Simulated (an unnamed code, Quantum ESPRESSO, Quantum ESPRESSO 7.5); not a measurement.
**Conductance against width: vacuum gaps between two Pt(100) faces**

How fast does transmission decay with width? The series: vacuum gaps between two Pt(100) faces.

Main program and level: Quantum ESPRESSO 7.5; plane-wave DFT, LDA, GBRV ultrasoft pseudopotentials (cross-check by the unnamed code with PAW datasets).

## 1. The structure

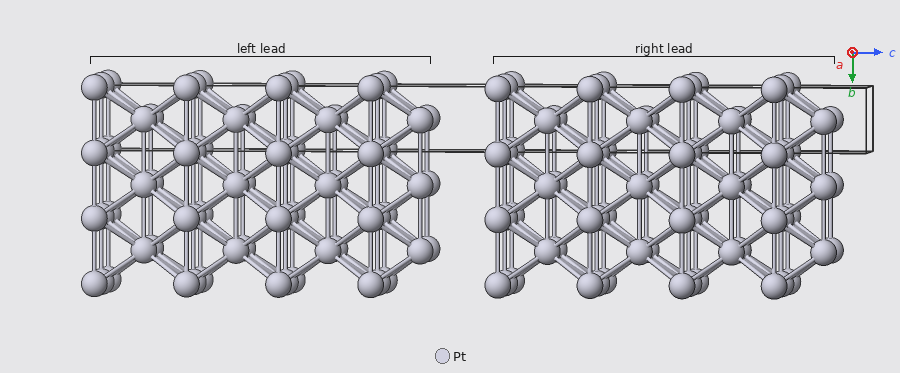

Start, viewed from the side, with the c axis across the page; platinum light grey. 2×3×1 cells are drawn. Some periodic images of atoms are drawn too.

The cell holds 16 atoms: 16 Pt. Its edges and angles: a = 2.807 Å, b = 2.807 Å, c = 33.275 Å, α = 90.0°, β = 90.0°, γ = 90.0°. It derives from Pt. Regions: left lead, 8 atoms (8 Pt); right lead, 8 atoms (8 Pt). The structure is stacked along c, and the current runs across the ab planes.

## 2. Self-consistent run, 3.5 Å

One periodic cell holds a stretch of lead, the junction and more lead; the atoms stay as built.

Input file j0.scf.in:

```
&control
  prefix = 'j0.scf'
  outdir = './out'
  pseudo_dir = './pseudo'
  calculation = 'scf'
  tprnfor = .true.
/
&system
  ibrav = 0
  nat = 16
  ntyp = 1
  ecutwfc = 40
  ecutrho = 200
  occupations = 'smearing'
  smearing = 'mv'
  degauss = 0.01
/
&electrons
  conv_thr = 1e-07
  mixing_beta = 0.25
  electron_maxstep = 120
  mixing_mode = 'local-TF'
/
ATOMIC_SPECIES
  Pt  195.0840  pt_lda_v1.4.uspp.F.UPF
CELL_PARAMETERS angstrom
  2.80721392131059 0.00000000000000 0.00000000000000
  0.00000000000000 2.80721392131059 0.00000000000000
  0.00000000000000 0.00000000000000 33.27500000000000
ATOMIC_POSITIONS crystal
  Pt  0.000000000000 0.000000000000 0.000000000000
  Pt  0.500000000000 0.500000000000 0.059654395192
  Pt  0.000000000000 0.000000000000 0.119308790383
  Pt  0.500000000000 0.500000000000 0.178963185575
  Pt  0.000000000000 0.000000000000 0.238617580766
  Pt  0.500000000000 0.500000000000 0.298271975958
  Pt  0.000000000000 0.000000000000 0.357926371150
  Pt  0.500000000000 0.500000000000 0.417580766341
  Pt  0.000000000000 0.000000000000 0.522764838467
  Pt  0.500000000000 0.500000000000 0.582419233659
  Pt  0.000000000000 0.000000000000 0.642073628850
  Pt  0.500000000000 0.500000000000 0.701728024042
  Pt  0.000000000000 0.000000000000 0.761382419234
  Pt  0.500000000000 0.500000000000 0.821036814425
  Pt  0.000000000000 0.000000000000 0.880691209617
  Pt  0.500000000000 0.500000000000 0.940345604808
K_POINTS automatic
  8 8 1 0 0 0
```

Launch:

```bash
$ OMP_NUM_THREADS=1 mpirun -n 4 pw.x -nk 4 -in j0.scf.in > j0.scf.out
```

The program printed:

```text
Program PWSCF v.7.5 starts
[citation notice left out]

     Parallel version (MPI & OpenMP), running on       4 processor cores
     Number of MPI processes:                 4
     Threads/MPI process:                     1

     MPI processes distributed on     1 nodes
[...]
Current dimensions of program PWSCF are:
     Max number of different atomic species (ntypx) = 10
     Max number of k-points (npk) =  40000
     Max angular momentum in pseudopotentials (lmaxx) =  4
     Message from routine setup:
     using ibrav=0 with symmetry is DISCOURAGED, use correct ibrav instead

     K-points division:     npool     =       4
     Subspace diagonalization in iterative solution of the eigenvalue problem:
     a serial algorithm will be used

     G-vector sticks info
     --------------------
     sticks:   dense  smooth     PW     G-vecs:    dense   smooth      PW
     Sum         437     357    113                84311    60513   10911

     Using Slab Decomposition

     bravais-lattice index     =            0
     lattice parameter (alat)  =       5.3049  a.u.
     unit-cell volume          =    1769.5616 (a.u.)^3
     number of atoms/cell      =           16
     number of atomic types    =            1
     number of electrons       =       256.00
     number of Kohn-Sham states=          154
     kinetic-energy cutoff     =      40.0000  Ry
     charge density cutoff     =     200.0000  Ry
     scf convergence threshold =      1.0E-07
     mixing beta               =       0.2500
     number of iterations used =            8  local-TF  mixing
     Exchange-correlation=  SLA  PZ   NOGX NOGC
                           (   1   1   0   0   0   0   0)

     celldm(1)=   5.304865  celldm(2)=   0.000000  celldm(3)=   0.000000
     celldm(4)=   0.000000  celldm(5)=   0.000000  celldm(6)=   0.000000

     crystal axes: (cart. coord. in units of alat)
               a(1) = (   1.000000   0.000000   0.000000 )
               a(2) = (   0.000000   1.000000   0.000000 )
               a(3) = (   0.000000   0.000000  11.853389 )

     reciprocal axes: (cart. coord. in units 2 pi/alat)
               b(1) = (  1.000000  0.000000  0.000000 )
               b(2) = (  0.000000  1.000000  0.000000 )
               b(3) = (  0.000000  0.000000  0.084364 )

     PseudoPot. # 1 for Pt read from file:
     ./pseudo/pt_lda_v1.4.uspp.F.UPF
     Pseudo is Ultrasoft + core correction, Zval = 16.0
     Generated by new atomic code, or converted to UPF format
     Using radial grid of  985 points,  6 beta functions with:
                l(1) =   0
                l(2) =   0
                l(3) =   1
                l(4) =   1
                l(5) =   2
                l(6) =   2
     Q(r) pseudized with  8 coefficients,  rinner =    1.300   1.300   1.300
                                                       1.300   1.300

     atomic species   valence    mass     pseudopotential
     Pt               16.00   195.08400     Pt( 1.00)

      8 Sym. Ops. (no inversion) found

   Cartesian axes

     site n.     atom                  positions (alat units)
         1        Pt     tau(   1) = (   0.0000000   0.0000000   0.0000000  )
         2        Pt     tau(   2) = (   0.5000000   0.5000000   0.7071068  )
         3        Pt     tau(   3) = (   0.0000000   0.0000000   1.4142136  )
         4        Pt     tau(   4) = (   0.5000000   0.5000000   2.1213203  )
         5        Pt     tau(   5) = (   0.0000000   0.0000000   2.8284271  )
         6        Pt     tau(   6) = (   0.5000000   0.5000000   3.5355339  )
         7        Pt     tau(   7) = (   0.0000000   0.0000000   4.2426407  )
         8        Pt     tau(   8) = (   0.5000000   0.5000000   4.9497475  )
         9        Pt     tau(   9) = (   0.0000000   0.0000000   6.1965352  )
        10        Pt     tau(  10) = (   0.5000000   0.5000000   6.9036420  )
        11        Pt     tau(  11) = (   0.0000000   0.0000000   7.6107488  )
        12        Pt     tau(  12) = (   0.5000000   0.5000000   8.3178556  )
        13        Pt     tau(  13) = (   0.0000000   0.0000000   9.0249624  )
        14        Pt     tau(  14) = (   0.5000000   0.5000000   9.7320691  )
        15        Pt     tau(  15) = (   0.0000000   0.0000000  10.4391759  )
        16        Pt     tau(  16) = (   0.5000000   0.5000000  11.1462827  )

     number of k points=    15  Marzari-Vanderbilt smearing, width (Ry)=  0.0100
                       cart. coord. in units 2pi/alat
        k(    1) = (   0.0000000   0.0000000   0.0000000), wk =   0.0312500
        k(    2) = (   0.0000000   0.1250000   0.0000000), wk =   0.1250000
        k(    3) = (   0.0000000   0.2500000   0.0000000), wk =   0.1250000
        k(    4) = (   0.0000000   0.3750000   0.0000000), wk =   0.1250000
        k(    5) = (   0.0000000  -0.5000000   0.0000000), wk =   0.0625000
        k(    6) = (   0.1250000   0.1250000   0.0000000), wk =   0.1250000
        k(    7) = (   0.1250000   0.2500000   0.0000000), wk =   0.2500000
        k(    8) = (   0.1250000   0.3750000   0.0000000), wk =   0.2500000
        k(    9) = (   0.1250000  -0.5000000   0.0000000), wk =   0.1250000
        k(   10) = (   0.2500000   0.2500000   0.0000000), wk =   0.1250000
[...]
k(   15) = (  -0.5000000  -0.5000000   0.0000000), wk =   0.0312500

     Dense  grid:    84311 G-vectors     FFT dimensions: (  24,  24, 288)

     Smooth grid:    60513 G-vectors     FFT dimensions: (  24,  24, 256)

     Estimated max dynamical RAM per process >     281.06 MB

     Estimated total dynamical RAM >       1.04 GB

     Initial potential from superposition of free atoms

     starting charge     247.9999, renormalised to     256.0000

     negative rho (up, down):  3.035E+00 0.000E+00
     Starting wfcs are  192 randomized atomic wfcs

     total cpu time spent up to now is        5.9 secs

     per-process dynamical memory:   163.2 Mb

     Self-consistent Calculation

     iteration #  1     ecut=    40.00 Ry     beta= 0.25
     Davidson diagonalization with overlap
     ethr =  1.00E-02,  avg # of iterations =  2.0

     negative rho (up, down):  2.888E+00 0.000E+00

     total cpu time spent up to now is       20.7 secs

     total energy              =   -3375.19582422 Ry
     estimated scf accuracy    <      25.44673812 Ry

     iteration #  2     ecut=    40.00 Ry     beta= 0.25
[...]
negative rho (up, down):  2.692E+00 0.000E+00

[...]
total energy              =   -3372.41468320 Ry
     estimated scf accuracy    <      10.39110932 Ry

[...]
-32.6899 -32.6884 -32.6861 -32.6804 -32.6761 -32.6758 -32.6726 -32.6702
   -32.6572 -32.6538 -32.2715 -32.2714 -32.1606 -32.1605 -32.1109 -32.1093
    11.4894  11.5865  11.7452  11.9736  12.2308  12.5360  12.8264  13.1560
    13.4137  13.6724  13.8140  13.9037  13.9253  13.9306  14.2740  14.3697
    14.6924  14.7539  14.8677  15.0343  15.2461  15.4824  15.6782  15.7190
    15.7411  15.8359  15.8969  15.9456  15.9714  16.0578  16.0692  16.1788
    16.1891  16.2955  16.3301  16.4647  16.4730  16.5750  16.5997  16.6179
    16.6201  16.6364  16.6451  16.6650  16.6678  16.6797  16.7230  16.7431
    16.7506  16.7566  16.8449  16.9212  16.9805  17.0502  17.1526  17.3543
    17.4094  17.4841  17.5663  17.7581  17.8490  17.9301  18.0867  18.1666
    18.3467  18.3468  18.4303  18.5092  18.5458  18.5589  18.6153  18.6289
    18.6902  18.7004  18.7557  18.8940  19.0922  19.2730  19.3577  19.4267
    19.5036  19.6743  19.7219  19.8344  19.8502  19.9342  19.9474  20.0019
    20.0102  20.5330  20.7933  22.1817  22.5117  24.1071  24.3861  25.3383
    25.7904  26.0626  26.1131  26.6363  26.8847  27.6702  28.2718  28.8338
    29.7620  29.9857

          k = 0.0000 0.3750 0.0000 (  7564 PWs)   bands (ev):

   -33.0354 -33.0344 -33.0302 -33.0275 -33.0162 -33.0147 -32.9869 -32.9852
   -32.9603 -32.9557 -32.9294 -32.9283 -32.9051 -32.8903 -32.8769 -32.8589
   -32.8387 -32.8142 -32.7921 -32.7716 -32.7581 -32.7569 -32.7569 -32.7528
   -32.7389 -32.7373 -32.7326 -32.7256 -32.7240 -32.7189 -32.7133 -32.7095
   -32.7086 -32.7014 -32.7000 -32.6996 -32.6917 -32.6839 -32.6738 -32.6737
   -32.6720 -32.6710 -32.3424 -32.3423 -32.1556 -32.1555 -32.1055 -32.1047
    12.7734  12.7789  12.8180  12.8385  12.8891  12.9206  12.9725  13.0920
    13.2572  13.4476  13.6609  13.9005  14.1263  14.3500  14.5331  14.6084
    15.3945  15.3963  15.4428  15.4827  15.5598  15.6900  15.7206  15.8741
    15.9915  16.0353  16.1159  16.1779  16.2751  16.3220  16.3503  16.3612
    16.3618  16.3783  16.3913  16.4144  16.4311  16.4345  16.4366  16.4563
    16.5605  16.5627  16.6224  16.7091  16.7438  16.7479  16.8010  16.8545
    16.9665  16.9731  17.0548  17.0989  17.2158  17.2238  17.4329  17.4692
    17.4894  17.4940  17.6900  17.6993  17.7470  17.7494  17.9594  18.1878
    18.2163  18.3992  18.4510  18.7433  19.0018  19.0663  19.2653  19.2758
    19.2965  19.4067  19.4962  19.5220  19.5266  19.6537  19.6891  19.7290
    19.7675  19.8203  19.8413  19.8440  19.8533  19.8924  19.8997  19.9098
    20.1507  21.3357  21.7311  23.1064  23.3837  23.4189  23.5309  23.8095
    24.5355  24.6487  25.4998  25.5277  26.1209  26.2360  26.7504  26.9039
    27.9425  28.0214

          k = 0.0000-0.5000 0.0000 (  7534 PWs)   bands (ev):

   -33.0593 -33.0593 -33.0521 -33.0521 -33.0389 -33.0389 -33.0096 -33.0096
   -32.9809 -32.9809 -32.9557 -32.9557 -32.9354 -32.9354 -32.8387 -32.8387
   -32.8138 -32.8138 -32.7936 -32.7936 -32.7722 -32.7722 -32.7498 -32.7498
   -32.7444 -32.7444 -32.7215 -32.7215 -32.7194 -32.7194 -32.7099 -32.7099
   -32.7048 -32.7048 -32.7011 -32.7011 -32.6927 -32.6927 -32.6901 -32.6901
   -32.6739 -32.6739 -32.3710 -32.3710 -32.1534 -32.1534 -32.1032 -32.1031
    12.8730  12.8730  12.9618  12.9618  13.1094  13.1094  13.3275  13.3275
    13.5778  13.5778  13.8663  13.8663  14.1228  14.1228  14.6219  14.6219
    15.5721  15.5721  15.7823  15.7823  15.8699  15.8699  15.8840  15.8840
    15.9865  15.9865  16.0287  16.0287  16.1271  16.1271  16.1479  16.1479
    16.1952  16.1952  16.2257  16.2257  16.3012  16.3012  16.4257  16.4257
    16.4283  16.4283  16.6151  16.6151  16.6724  16.6724  16.8364  16.8364
    17.0810  17.0810  17.1965  17.1965  17.3147  17.3147  17.6020  17.6020
    17.6654  17.6654  18.3186  18.3186  18.3342  18.3342  18.5918  18.5918
    18.7938  18.7938  18.8867  18.8867  19.1943  19.1943  19.4449  19.4449
    19.6444  19.6444  19.6558  19.6558  19.7863  19.7863  19.8643  19.8643
    19.9335  19.9335  20.6367  20.6367  20.8813  20.8813  21.3019  21.3019
    21.3863  21.3863  21.5647  21.5647  21.5782  21.5782  21.6748  21.6748
    24.1304  24.1304  25.4625  25.4625  25.7653  25.7653  26.4503  26.4503
    27.0030  27.0030

          k = 0.1250 0.1250 0.0000 (  7633 PWs)   bands (ev):

   -33.0117 -33.0111 -32.9992 -32.9761 -32.9586 -32.9370 -32.9106 -32.8825
   -32.8531 -32.8399 -32.8396 -32.8251 -32.8228 -32.8067 -32.8002 -32.7988
   -32.7911 -32.7909 -32.7868 -32.7757 -32.7652 -32.7618 -32.7563 -32.7464
   -32.7368 -32.7359 -32.7280 -32.7195 -32.7170 -32.7079 -32.7053 -32.7025
   -32.6963 -32.6939 -32.6874 -32.6837 -32.6699 -32.6693 -32.6652 -32.6639
   -32.6609 -32.6581 -32.1968 -32.1967 -32.1960 -32.1958 -32.1143 -32.1125
    10.7883  10.9222  11.1391  11.4587  11.8161  12.2667  12.6847  13.1934
    13.5530  13.7191  13.7830  13.8391  13.9188  13.9490  14.0904  14.1382
    14.2213  14.3384  14.3460  14.4332  14.4943  14.6609  14.8401  15.0316
    15.2189  15.4024  15.5570  15.6810  15.7416  15.7607  15.7627  16.1768
    16.1997  16.2976  16.3990  16.5579  16.5756  16.5941  16.5956  16.6498
    16.6530  16.6537  16.6662  16.6861  16.6866  16.7314  16.7723  16.8759
    16.9319  17.1729  17.3372  17.4471  17.5872  17.6326  17.6444  17.7173
    17.7227  17.7891  17.7969  17.8035  17.8450  17.9683  17.9761  18.0557
    18.0659  18.1289  18.4644  18.4970  18.5103  18.5325  18.5426  18.6114
    18.7523  18.8835  18.8913  18.9762  19.0577  19.0793  19.1217  19.2054
    19.3038  19.3695  19.3972  19.6128  19.8024  19.8339  19.9278  20.1080
    20.2519  20.4647  20.5977  21.4825  21.6972  22.9979  23.1097  24.3386
    25.0961  27.6273  28.0918  29.2554  29.7094  30.3880  30.7031  30.7510
    31.0966  31.3109

[...]
the Fermi energy is    19.8242 ev

!    total energy              =   -3372.64730542 Ry
     estimated scf accuracy    <       0.00000004 Ry
     smearing contrib. (-TS)   =      -0.00030814 Ry
     internal energy E=F+TS    =   -3372.64699728 Ry

     The total energy is F=E-TS. E is the sum of the following terms:
     one-electron contribution =   -1039.48005659 Ry
     hartree contribution      =     729.92322069 Ry
     xc contribution           =    -907.56442106 Ry
     ewald contribution        =   -2155.52574033 Ry

     convergence has been achieved in  14 iterations

     negative rho (up, down):  2.822E+00 0.000E+00

     Forces acting on atoms (cartesian axes, Ry/au):

     atom    1 type  1   force =     0.00000000    0.00000000    0.00113149
     atom    2 type  1   force =     0.00000000    0.00000000   -0.00132701
     atom    3 type  1   force =     0.00000000    0.00000000    0.00055224
     atom    4 type  1   force =     0.00000000    0.00000000   -0.00132965
     atom    5 type  1   force =     0.00000000    0.00000000    0.00234424
     atom    6 type  1   force =     0.00000000    0.00000000    0.00141670
     atom    7 type  1   force =     0.00000000    0.00000000    0.01263847
     atom    8 type  1   force =     0.00000000    0.00000000   -0.02045313
     atom    9 type  1   force =     0.00000000    0.00000000    0.02044228
     atom   10 type  1   force =     0.00000000    0.00000000   -0.01263385
     atom   11 type  1   force =     0.00000000    0.00000000   -0.00140585
     atom   12 type  1   force =     0.00000000    0.00000000   -0.00233999
     atom   13 type  1   force =     0.00000000    0.00000000    0.00131962
     atom   14 type  1   force =     0.00000000    0.00000000   -0.00054799
     atom   15 type  1   force =     0.00000000    0.00000000    0.00132821
     atom   16 type  1   force =     0.00000000    0.00000000   -0.00113577

     Total force =     0.034362     Total SCF correction =     0.001491

[...]
=------------------------------------------------------------------------------=
   JOB DONE.
=------------------------------------------------------------------------------=
```

It took 3 min on 4 MPI ranks of Arm Neoverse V1, shared host; peak memory 1.2 GiB; 12 min of CPU time.

This step gave:

```
free energy  : -45887.2042 eV
Fermi energy : 19.82 eV
```

The run needed 14 iterations to bring the estimated error under 1e-07 Ry; the largest force on any atom, held or free, is 0.53 eV/Å.

(Part 1 of 5 ends here.)

[Logs are printed without paths, hosts, clocks, repeated set-up lines and the standing remarks that a program may print on its own settings, such as how far it seeks lower states.]

[Hosts, paths, dates, database ids (printed as entryN), source tags and the programs' standing remarks are cut or masked in the printed files.]

[Maps of the electrostatic potential energy from the unnamed code leave out the sawtooth potential of an applied field or a dipole correction, so their vacuum need not be flat; planar profiles and work functions include it.]
